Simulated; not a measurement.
# How Ni(100) screens a field

Wanted: the response of a Ni(100) slab to a perpendicular field.

Calculated with an electronic-structure code; plane-wave DFT, PBE, built-in PAW, in the first sound run; inputs show where later runs differ.

## (1) Set-up

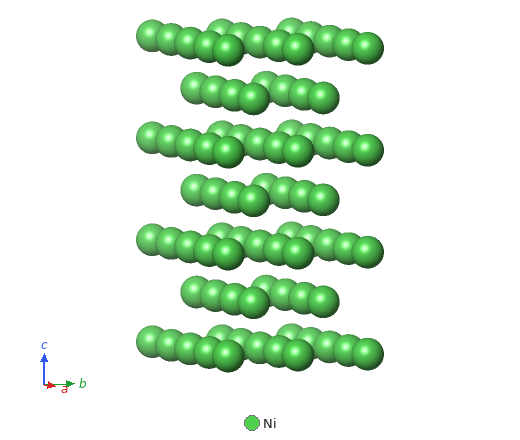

Start, viewed from the side, with the c axis up; nickel green. 4×2×1 cells are drawn. Some periodic images of atoms are drawn too.

The cell holds 7 atoms: 7 Ni. Cell: a = 2.489 Å, b = 2.489 Å, c = 28.560 Å, α = 90.0°, β = 90.0°, γ = 90.0°. Vacuum lies along c.

## (2) Single point, field 0

A sawtooth potential applies the field, turning back in the middle of the vacuum. With the dipole correction the typed value is the field outside the slab. The induced dipole is small, so the SCF threshold is tight.

input.yaml reads:

```yaml
crystal:
  lattice:
    - [2.4890158698, 0.0, 0.0]
    - [0.0, 2.4890158698, 0.0]
    - [0.0, 0.0, 28.56]
  atoms:
    - { symbol: Ni, position: [0.0, 0.0, 0.3151260504], spin: 0.7 }
    - { symbol: Ni, position: [0.5, 0.5, 0.3767507003], spin: 0.7 }
    - { symbol: Ni, position: [0.0, 0.0, 0.4383753501], spin: 0.7 }
    - { symbol: Ni, position: [0.5, 0.5, 0.5], spin: 0.7 }
    - { symbol: Ni, position: [0.0, 0.0, 0.5616246499], spin: 0.7 }
    - { symbol: Ni, position: [0.5, 0.5, 0.6232492997], spin: 0.7 }
    - { symbol: Ni, position: [0.0, 0.0, 0.6848739496], spin: 0.7 }
magnetization:
  spin_polarized: true
kpoints:
  mp_grid: { grid: [20, 20, 1] }
hamiltonian:
  xc: pbe
scf:
  occupations: { method: fermi_dirac, width: 0.1 }
  convergence: { dr2_threshold: 1.0e-10 }
efield:
  axis: 3
  dipole_correction: true
  ramp_position: 0.97
  ramp_width: 0.06
  amplitude: 0
output:
  forces: true
  write_potential: true
  write_density: true
  volumetric_format: npy
```

On the command line:

```
$ dft run input.yaml --threads 4 --pin off --max-ram 6144MiB --backend cpu --events-out ev --progress --plain --runs-dir out
```

Numbers of over 12 decimals in the logs are rounded to 6 here.

What it wrote:

```text
Engine: dft, aarch64-unknown-linux-gnu
Pseudopotentials: kind: paw
Pseudopotential: Ni, paw, valence charge 18, recommended cutoff 420 eV (normal), Ni.paw
Functional definition: PBE
  parameter kappa = 0.804
  parameter beta = 0.066725
  exchange = pbe_x(kappa = kappa, mu = beta*pi^2/3)
  correlation = pbe_c(beta = beta)
Crystal: 7 atoms, lattice volume = 176.935 Å³
Basis set: ecut = 420 eV, 3439 PW (Γ), exchange–correlation on 36×36×384 points (8 copies of the dense FFT grid, shifted against one another)
Bands: 79, of which v1, the nominal top of the filled ones, is band 63 counted from 1 (62 counted from 0)
Symmetry: 8 space group operations
k-points: 66 of 400
Non-local potential: Ni, projectors of the file, l = 0: 3, l = 1: 2, l = 2: 3, l = 3: 1
PAW form: soft (Blöchl's): semilocal exchange-correlation on the pseudo side does not see the compensation charge
PAW one-centre angular grid: Ni, 590 points (default); XC on 64 Gauss nodes
Initial density: superposition of atomic densities (neutral atoms: chi_scale 0, normalization atom)
Starting moments: Σ|m| = 4.9 μB on 7 of 7 sites
Initial wavefunctions: pseudopotential atomic-orbital guess
Functional: x = pbe(κ = 0.804, μ = 0.219515), c = pbe(β = 0.066725)
SCF iter   1: F=—  HF=-40870.238270 eV  |F-HF|=—  |Δ(HF+E_count)|=         —  Δρ=4.28e-2 (↑2.26e-2 ↓4.28e-2)  dr2=7.26e0  dr2_m=1.30e0  M=5.847 μB ∫|m|=6.141 μB  β_m=1.00  ethr=3.10e-3  p=0.000 e·Å  D=2.27e-13 V/Å  ΔV_dip=-0.00 eV  dr2_dipole=4.28e-8  V_vac-E_F(+/−)=7.20/7.20 eV  ⟨swp⟩=9.4  Hψ=48956  notcnv=0  defer=270
Mixer restart at iter 1: flushing history
efield: sawtooth ramp at fractional position 0.9700 (set: `efield.ramp_position`, or a place that a band, a saddle search or an elastic batch's reference lends), width 0.0600; the density the first Hamiltonian is built on has a dipole p = 0.000 e·Å; the dipole correction subtracts the counter field D = 2.27e-13 V/Å, which shifts the + side's vacuum level by -0.00 eV against the − side's; the planar-averaged density in the ramp window peaks in size at 1.1e-5 e/Å³
preconditioner: auto → LDOS  [metal: Δε(μ)=0.002 eV  Ē_g=7.554 eV  σ=0.100 eV  W_gap=0.01  n_scr=42 (ndim 8)  ℏωp=23.4 eV  f_vac=0.522  D(μ)=12.83/eV (n_scr^D=144)]
spin=Collinear: LDOS preconditioning applied to the charge; magnetization (m = ρ↑ − ρ↓) channel mixes plain (no charge-response kernel on spin).
SCF iter   2: F=—  HF=-40870.594638 eV  |F-HF|=—  |Δ(HF+E_count)|=   3.56e-1  Δρ=1.34e-2 (↑1.23e-2 ↓1.34e-2)  dr2=1.08e0  dr2_m=2.23e-2  M=5.509 μB ∫|m|=6.043 μB  β_m=0.30  ethr=3.10e-3  p=-0.000 e·Å  D=-4.86e-7 V/Å  ΔV_dip=0.00 eV  dr2_dipole=3.09e-9  V_vac-E_F(+/−)=6.25/6.25 eV  ⟨swp⟩=2.4  Hψ=17380  notcnv=0  defer=525
density mixer auto → msr1: a metal under ldos (density of states about μ 3.69 of a free-electron gas's, 42 screened modes)
SCF iter   3: F=—  HF=-40873.023866 eV  |F-HF|=—  |Δ(HF+E_count)|=    2.43e0  Δρ=1.02e-2 (↑5.95e-3 ↓1.02e-2)  dr2=2.70e-1  dr2_m=3.94e-2  M=5.362 μB ∫|m|=5.918 μB  β_m=0.49  ethr=8.56e-4  p=-0.000 e·Å  D=-3.27e-6 V/Å  ΔV_dip=0.00 eV  dr2_dipole=3.98e-10  V_vac-E_F(+/−)=5.83/5.83 eV  ⟨swp⟩=2.6  Hψ=16208  notcnv=0  defer=533
SCF iter   4: F=—  HF=-40875.685960 eV  |F-HF|=—  |Δ(HF+E_count)|=    2.66e0  Δρ=1.17e-2 (↑4.43e-3 ↓1.17e-2)  dr2=2.34e-1  dr2_m=4.57e-2  M=4.966 μB ∫|m|=5.573 μB  β_m=0.64  ethr=2.15e-4  p=-0.000 e·Å  D=-1.06e-6 V/Å  ΔV_dip=0.00 eV  dr2_dipole=4.52e-9  V_vac-E_F(+/−)=5.29/5.29 eV  ⟨swp⟩=2.6  Hψ=19801  notcnv=0  defer=571
SCF iter   5: F=—  HF=-40876.412831 eV  |F-HF|=—  |Δ(HF+E_count)|=   7.27e-1  Δρ=4.99e-3 (↑2.86e-3 ↓4.99e-3)  dr2=7.31e-2  dr2_m=5.61e-3  M=4.741 μB ∫|m|=5.347 μB  β_m=0.82  ethr=1.86e-4  p=-0.000 e·Å  D=-4.58e-7 V/Å  ΔV_dip=0.00 eV  dr2_dipole=2.71e-9  V_vac-E_F(+/−)=5.10/5.10 eV  ⟨swp⟩=2.4  Hψ=17683  notcnv=0  defer=577
SCF iter   6: F=—  HF=-40876.500420 eV  |F-HF|=—  |Δ(HF+E_count)|=   8.76e-2  Δρ=4.73e-3 (↑3.52e-3 ↓4.73e-3)  dr2=7.14e-2  dr2_m=1.63e-3  M=4.670 μB ∫|m|=5.291 μB  β_m=0.69  ethr=5.80e-5  p=0.000 e·Å  D=3.06e-6 V/Å  ΔV_dip=-0.00 eV  dr2_dipole=3.73e-8  V_vac-E_F(+/−)=5.00/5.00 eV  ⟨swp⟩=2.5  Hψ=21765  notcnv=0  defer=630
SCF iter   7: F=—  HF=-40876.483138 eV  |F-HF|=—  |Δ(HF+E_count)|=   1.73e-2  Δρ=2.36e-3 (↑8.25e-4 ↓2.36e-3)  dr2=9.88e-3  dr2_m=1.38e-3  M=4.648 μB ∫|m|=5.273 μB  β_m=0.58  ethr=5.67e-5  p=-0.000 e·Å  D=-1.54e-6 V/Å  ΔV_dip=0.00 eV  dr2_dipole=1.71e-8  V_vac-E_F(+/−)=4.96/4.96 eV  ⟨swp⟩=2.2  Hψ=18169  notcnv=0  defer=627
SCF iter   8: F=—  HF=-40876.480609 eV  |F-HF|=—  |Δ(HF+E_count)|=   2.53e-3  Δρ=5.46e-4 (↑5.46e-4 ↓4.13e-4)  dr2=5.77e-4  dr2_m=1.35e-4  M=4.635 μB ∫|m|=5.263 μB  β_m=0.74  ethr=7.84e-6  p=0.000 e·Å  D=3.30e-7 V/Å  ΔV_dip=-0.00 eV  dr2_dipole=2.86e-10  V_vac-E_F(+/−)=4.91/4.91 eV  ⟨swp⟩=2.8  Hψ=18470  notcnv=0  defer=630
SCF iter   9: F=—  HF=-40876.481806 eV  |F-HF|=—  |Δ(HF+E_count)|=   1.20e-3  Δρ=2.98e-4 (↑1.46e-4 ↓2.98e-4)  dr2=2.61e-4  dr2_m=2.09e-5  M=4.642 μB ∫|m|=5.270 μB  β_m=0.68  ethr=4.58e-7  p=-0.000 e·Å  D=-7.16e-7 V/Å  ΔV_dip=0.00 eV  dr2_dipole=1.80e-9  V_vac-E_F(+/−)=4.92/4.92 eV  ⟨swp⟩=2.7  Hψ=18863  notcnv=0  defer=628
[...]
SCF iter  14: F=—  HF=-40876.481748 eV  |F-HF|=—  |Δ(HF+E_count)|=   2.48e-7  Δρ=8.09e-6 (↑5.49e-6 ↓8.09e-6)  dr2=2.03e-7  dr2_m=9.18e-9  M=4.644 μB ∫|m|=5.274 μB  β_m=0.71  ethr=3.19e-10  p=0.000 e·Å  D=1.00e-6 V/Å  ΔV_dip=-0.00 eV  dr2_dipole=3.64e-9  V_vac-E_F(+/−)=4.91/4.91 eV  ⟨swp⟩=2.0  Hψ=13936  notcnv=0  defer=628
SCF iter  15: F=—  HF=-40876.481748 eV  |F-HF|=—  |Δ(HF+E_count)|=   6.07e-9  Δρ=4.74e-6 (↑3.99e-6 ↓4.74e-6)  dr2=8.01e-8  dr2_m=2.29e-9  M=4.644 μB ∫|m|=5.274 μB  β_m=0.53  ethr=1.61e-10  p=-0.000 e·Å  D=-1.14e-6 V/Å  ΔV_dip=0.00 eV  dr2_dipole=4.99e-9  V_vac-E_F(+/−)=4.91/4.91 eV  ⟨swp⟩=2.0  Hψ=15013  notcnv=0  defer=628
SCF iter  16: F=—  HF=-40876.481748 eV  |F-HF|=—  |Δ(HF+E_count)|=   1.43e-8  Δρ=1.43e-6 (↑8.09e-7 ↓1.43e-6)  dr2=5.05e-9  dr2_m=5.53e-10  M=4.644 μB ∫|m|=5.274 μB  β_m=0.48  ethr=6.36e-11  p=0.000 e·Å  D=7.23e-9 V/Å  ΔV_dip=-0.00 eV  dr2_dipole=4.77e-11  V_vac-E_F(+/−)=4.91/4.91 eV  ⟨swp⟩=2.1  Hψ=14938  notcnv=0  defer=628
SCF iter  17: F=—  HF=-40876.481748 eV  |F-HF|=—  |Δ(HF+E_count)|=   3.87e-9  Δρ=4.83e-7 (↑3.35e-7 ↓4.83e-7)  dr2=3.44e-10  dr2_m=1.47e-10  M=4.644 μB ∫|m|=5.274 μB  β_m=0.73  ethr=4.01e-12  p=-0.000 e·Å  D=-1.65e-8 V/Å  ΔV_dip=0.00 eV  dr2_dipole=5.16e-12  V_vac-E_F(+/−)=4.91/4.91 eV  ⟨swp⟩=3.3  Hψ=21853  notcnv=0  defer=628
SCF iter  18: F=—  HF=-40876.481748 eV  |F-HF|=—  |Δ(HF+E_count)|=   5.04e-9  Δρ=2.43e-7 (↑2.14e-7 ↓2.43e-7)  dr2=1.38e-10  dr2_m=2.76e-11  M=4.644 μB ∫|m|=5.274 μB  β_m=0.84  ethr=1.00e-12  p=0.000 e·Å  D=7.91e-9 V/Å  ΔV_dip=-0.00 eV  dr2_dipole=2.00e-14  V_vac-E_F(+/−)=4.91/4.91 eV  ⟨swp⟩=2.0  Hψ=12422  notcnv=0  defer=628
SCF iter  19: F=—  HF=-40876.481748 eV  |F-HF|=—  |Δ(HF+E_count)|=  6.48e-10  Δρ=2.24e-7 (↑6.91e-8 ↓2.24e-7)  dr2=1.14e-10  dr2_m=2.09e-11  M=4.644 μB ∫|m|=5.274 μB  β_m=0.79  ethr=1.00e-12  p=-0.000 e·Å  D=-2.85e-8 V/Å  ΔV_dip=0.00 eV  dr2_dipole=4.84e-12  V_vac-E_F(+/−)=4.91/4.91 eV  ⟨swp⟩=1.2  Hψ=10892  notcnv=0  defer=628
SCF iter  20: F=—  HF=-40876.481748 eV  |F-HF|=—  |Δ(HF+E_count)|=  2.18e-11  Δρ=1.01e-7 (↑6.93e-8 ↓1.01e-7)  dr2=3.45e-11  dr2_m=1.77e-12  M=4.644 μB ∫|m|=5.274 μB  β_m=0.73  ethr=1.00e-12  p=0.000 e·Å  D=2.09e-8 V/Å  ΔV_dip=-0.00 eV  dr2_dipole=1.10e-12  V_vac-E_F(+/−)=4.91/4.91 eV  ⟨swp⟩=1.1  Hψ=10485  notcnv=0  defer=628
iter 21 met the thresholds in force, and the SCF goes on: an eigenvalue changes by 0.12 meV, over its tolerance of 0.05 meV (output.eigenvalues, Limitations)
SCF iter  21: F=-40876.481748 eV  HF=-40876.481748 eV  |F-HF|=1.82e-10  |Δ(HF+E_count)|=  3.78e-10  Δρ=9.49e-8 (↑5.11e-8 ↓9.49e-8)  dr2=5.22e-11  dr2_m=1.03e-12  M=4.644 μB ∫|m|=5.274 μB  β_m=0.58  ethr=1.00e-12  p=-0.000 e·Å  D=-1.61e-8 V/Å  ΔV_dip=0.00 eV  dr2_dipole=7.29e-12  V_vac-E_F(+/−)=4.91/4.91 eV  ⟨swp⟩=15.5  Hψ=67053  notcnv=0
SCF iter  22: F=-40876.481748 eV  HF=-40876.481748 eV  |F-HF|=1.46e-10  |Δ(HF+E_count)|=  3.35e-10  Δρ=4.22e-8 (↑1.43e-8 ↓4.22e-8)  dr2=1.69e-11  dr2_m=3.77e-13  M=4.644 μB ∫|m|=5.274 μB  ethr=1.00e-12  p=0.000 e·Å  D=4.90e-9 V/Å  ΔV_dip=-0.00 eV  dr2_dipole=5.65e-12  V_vac-E_F(+/−)=4.91/4.91 eV  ⟨swp⟩=6.0  Hψ=48955  notcnv=0
SCF 1 converged in 22 iterations: F = -40876.481748 eV  dr2 = 1.69e-11
  greatest PAW one-centre occupation: 1.001 electrons in one spin orbital (limit 2), on the Ni atom at site 6 (counted from 0), in its partial waves of l = 1
WARN: The output density's exchange-correlation potential varies sharply where the density is thin. Do not read a vacuum level from v_tot or v_xc, or from such a field of the output density. On a cell that repeats whose density bears no net charge and no dipole along the vacuum's axis use v_es (v_loc + v_h of the components); under efield.dipole_correction with no amplitude use v_es + v_field, which holds any externa [...]
SCF converged after 22 iterations
an eigenvalue changed by more than its tolerance at an iteration that met the thresholds in force, so the SCF went on 1 time: the last check found none over its tolerance
Magnetization: 4.6436 μB (65.3218 up, 60.6782 down)
Absolute magnetization: 5.2788 μB (∫|ρ↑−ρ↓|, with the PAW one-centre terms)
Spin contamination: 0.0619 ħ² per cell (⟨S²⟩ above its minimum at these occupations)
Per-site moments (μB) at R_I (Å): [(0.766351, 1.026719), (0.686192, 1.026719), (0.676163, 1.026719), (0.655942, 1.026719), (0.676163, 1.026719), (0.686192, 1.026719), (0.766351, 1.026719)]
Free energy (F): -40876.481748 eV
Harris-Foulkes:  -40876.481748 eV  (|F-HF|=1.46e-10)
Internal energy: -40876.084637 eV  (E = F + TS)
E sigma→0 (E₀):  -40876.283193 eV
Entropy (-TS):   -0.397111 eV (-56.730 meV/atom)
Fermi energy:    5.082957 eV
Dipole field:    D = 0.000003 V/Å  (p = 0.000003 e·Å, saw-weighted, corrected)
Work function:   Φ+ = 4.9081 eV   Φ− = 4.9083 eV
Levels:          The Fermi level and band energies are counted from a zero that moves with the ramp; work functions are not
--- Per-component energies (eV) ---
  E_band       = -3623.576189
  E_kinetic    = 1971.505069
  E_local      = -384981.901003  (includes V_loc(G=0)·N_el)
  E_nonlocal   = 4457.839986
  E_hartree    = 189688.694527
  E_xc         = -589.396316
  E_vxc        = -759.652976  (∫ρ·V_xc dr)
  E_paw        = -11414.788818  (= ΣΔE_a)
  E_vpaw       = -3688.761121  (= ΣTr[D̂ρ^β])
  E_aug_tail   = 0.003715  (compensation charges beyond the density's cutoff)
  E_efield     = 0.000000  (sawtooth field / dipole correction)
  E_vefield    = 0.000000  (∫n·V_field dr)
  E_ewald      = 159991.958201
  E_smearing   = -0.397111  (= −TS)
  E_closure    = 0.000000  (closes the sum)
  Σ components = -40876.481748   (vs F -40876.481748, Δ=0.00e0)
--- Forces (eV/Å), atoms counted from 1 ---
  atom   1  Ni    -0.00000000     0.00000000     0.31723813
  atom   2  Ni    -0.00000000     0.00000000    -0.35340860
  atom   3  Ni     0.00000000     0.00000000     0.02296696
  atom   4  Ni     0.00000000     0.00000000    -0.00000020
  atom   5  Ni     0.00000000     0.00000000    -0.02296714
  atom   6  Ni     0.00000000     0.00000000     0.35340867
  atom   7  Ni     0.00000000     0.00000000    -0.31723860
  max |Σ_I F_I| component: 7.72e-7 eV/Å
--- Band table (eV; the first three rows and the last of 132) ---
  k-point 0 ↑: bands = [... 59 lower, 4.0991, 4.2423, 4.3891, 4.3981, 4.3981, 4.4770, 4.5201, 4.5695, ... 12 higher]
  k-point 1 ↑: bands = [... 59 lower, 4.0835, 4.2763, 4.3019, 4.3153, 4.4207, 4.4446, 4.4542, 4.5111, ... 12 higher]
  k-point 2 ↑: bands = [... 59 lower, 4.0751, 4.1403, 4.2463, 4.2932, 4.3150, 4.4163, 4.4307, 4.5247, ... 12 higher]
  k-point 65 ↓: bands = [... 59 lower, 5.4937, 5.4943, 5.7651, 5.7651, 7.9768, 7.9768, 9.2722, 9.2722, ... 12 higher]
```

Run time: 2.9 min. Hardware: 4 threads of Arm Neoverse V1, shared host; peak memory 1.4 GiB; 11 min of CPU time.

Numbers from this step:

```yaml
energy_at_zero_smearing: -40876.2832 eV
total_moment: 4.644 μB
site_moments: 0.7664, 0.6862, 0.6762, 0.6559, 0.6762, 0.6862, 0.7664 μB
work_function_upper_face: 4.908 eV
dipole_along_the_normal: 3.33e-6 e·Å
```

Running mean over 1.76 Å of the planar mean; the ramp of the sawtooth is left out. Table of electron's electrostatic potential energy less the Fermi level by z:

| z (Å) | electron's electrostatic potential energy less the Fermi level (eV) |
| --- | --- |
| 4 | 4.91 |
| 5 | 4.91 |
| 6 | 4.87 |
| 7 | 4.41 |
| 8 | -1.70 |
| 9 | -9.86 |
| 10 | -10.3 |
| 11 | -10.4 |
| 12 | -10.4 |
| 13 | -10.4 |
| 14 | -10.4 |
| 15 | -10.4 |
| 16 | -10.4 |
| 17 | -10.4 |
| 18 | -10.3 |
| 19 | -10.2 |
| 20 | -7.87 |
| 21 | 2.59 |
| 22 | 4.74 |
| 23 | 4.90 |
| 24 | 4.91 |
| 25 | 4.91 |

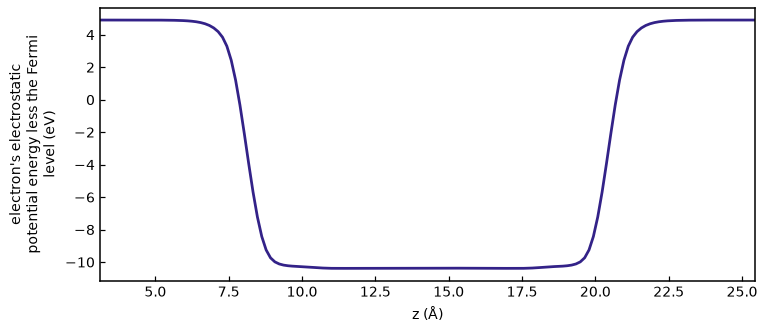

Electron's electrostatic potential energy less the Fermi level, plotted against z.

Site moment by atom:

| atom | site moment (μB) |
| --- | --- |
| Ni1 | 0.766 |
| Ni2 | 0.686 |
| Ni3 | 0.676 |
| Ni4 | 0.656 |
| Ni5 | 0.676 |
| Ni6 | 0.686 |
| Ni7 | 0.766 |

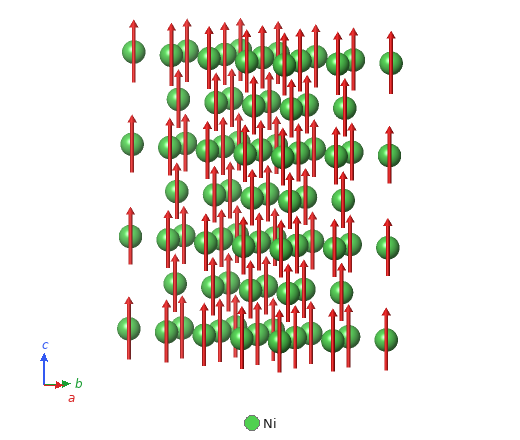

Site moment as arrows, the longest 0.766 μB. Up and down stand for the sign. Arrows give size and sign along the axis of quantisation, drawn up and down the page. 4×2×1 cells are drawn. Some periodic images of atoms are drawn too.

Force by atom:

| atom | x (eV/Å) | y (eV/Å) | z (eV/Å) | size |
| --- | --- | --- | --- | --- |
| Ni1 | 0.000 | 0.000 | 0.317 | 0.317 |
| Ni2 | 0.000 | 0.000 | -0.353 | 0.353 |
| Ni3 | 0.000 | 0.000 | 0.023 | 0.023 |
| Ni4 | 0.000 | 0.000 | 0.000 | 0.000 |
| Ni5 | 0.000 | 0.000 | -0.023 | 0.023 |
| Ni6 | 0.000 | 0.000 | 0.353 | 0.353 |
| Ni7 | 0.000 | 0.000 | -0.317 | 0.317 |

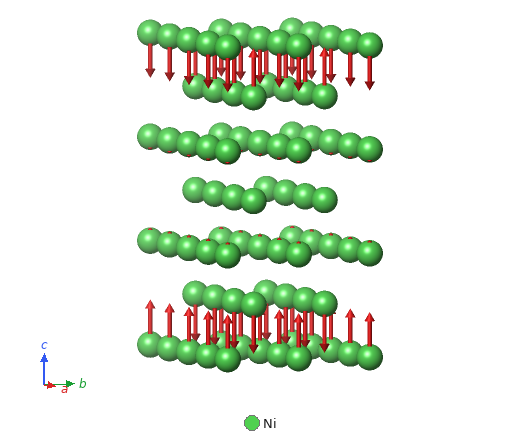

Force as arrows, the longest 0.353 eV/Å. 4×2×1 cells are drawn. Some periodic images of atoms are drawn too.

The work function of the upper face is 4.91 eV.

## (3) Atoms held, field 0.05 V/Å

Changes to input.yaml since step 2:

```diff
@@ -27,3 +27,3 @@
   ramp_width: 0.06
-  amplitude: 0
+  amplitude: 0.05
 output:
```

What it wrote:

```text
[...]
Crystal: 7 atoms, lattice volume = 176.935 Å³
Basis set: ecut = 420 eV, 3439 PW (Γ), exchange–correlation on 36×36×384 points (8 copies of the dense FFT grid, shifted against one another)
Bands: 79, of which v1, the nominal top of the filled ones, is band 63 counted from 1 (62 counted from 0)
Symmetry: 8 space group operations
k-points: 66 of 400
[...]
k-point 1 ↑: bands = [... 59 lower, 4.0833, 4.2761, 4.3017, 4.3151, 4.4206, 4.4444, 4.4540, 4.5109, ... 12 higher]
  k-point 2 ↑: bands = [... 59 lower, 4.0750, 4.1402, 4.2461, 4.2931, 4.3148, 4.4162, 4.4305, 4.5245, ... 12 higher]
  k-point 65 ↓: bands = [... 59 lower, 5.4936, 5.4942, 5.7647, 5.7652, 7.9767, 7.9767, 9.2720, 9.2720, ... 12 higher]
[key lines of the parts left out:]
SCF converged after 23 iterations
Magnetization: 4.6436 μB (65.3218 up, 60.6782 down)
Free energy (F): -40876.482337 eV
Fermi energy:    5.082822 eV
Dipole field:    D = 0.024082 V/Å  (p = 0.023548 e·Å, saw-weighted, corrected)
```

Elapsed: 2.9 min, on 4 threads; peak memory 1.4 GiB.

The dipole is 0.0235 e·Å.

## (4) Atoms held, field -0.05 V/Å

Changes to input.yaml since step 3:

```diff
@@ -27,3 +27,3 @@
   ramp_width: 0.06
-  amplitude: 0.05
+  amplitude: -0.05
 output:
```

What it wrote:

```text
[...]
Crystal: 7 atoms, lattice volume = 176.935 Å³
Basis set: ecut = 420 eV, 3439 PW (Γ), exchange–correlation on 36×36×384 points (8 copies of the dense FFT grid, shifted against one another)
Bands: 79, of which v1, the nominal top of the filled ones, is band 63 counted from 1 (62 counted from 0)
Symmetry: 8 space group operations
k-points: 66 of 400
[...]
k-point 1 ↑: bands = [... 59 lower, 4.0833, 4.2761, 4.3017, 4.3151, 4.4206, 4.4444, 4.4540, 4.5109, ... 12 higher]
  k-point 2 ↑: bands = [... 59 lower, 4.0750, 4.1402, 4.2461, 4.2930, 4.3148, 4.4162, 4.4305, 4.5245, ... 12 higher]
  k-point 65 ↓: bands = [... 59 lower, 5.4936, 5.4942, 5.7647, 5.7652, 7.9767, 7.9767, 9.2720, 9.2720, ... 12 higher]
[key lines of the parts left out:]
SCF converged after 22 iterations
Magnetization: 4.6436 μB (65.3218 up, 60.6782 down)
Free energy (F): -40876.482337 eV
Fermi energy:    5.082821 eV
Dipole field:    D = -0.024084 V/Å  (p = -0.023549 e·Å, saw-weighted, corrected)
```

Elapsed: 3 min, on 4 threads; peak memory 1.4 GiB; 12 min of CPU time.

The dipole is -0.0235 e·Å.

(Continued in part 2 of 2.)

[Logs are printed without paths, hosts, clocks, repeated set-up lines and the standing remarks that a program may print on its own settings, such as how far it seeks lower states.]

[Hosts, paths, dates, database ids (printed as entryN), source tags and the programs' standing remarks are cut or masked in the printed files.]

[Maps of the electrostatic potential energy from the program leave out the sawtooth potential of an applied field or a dipole correction, so their vacuum need not be flat; planar profiles and work functions include it.]
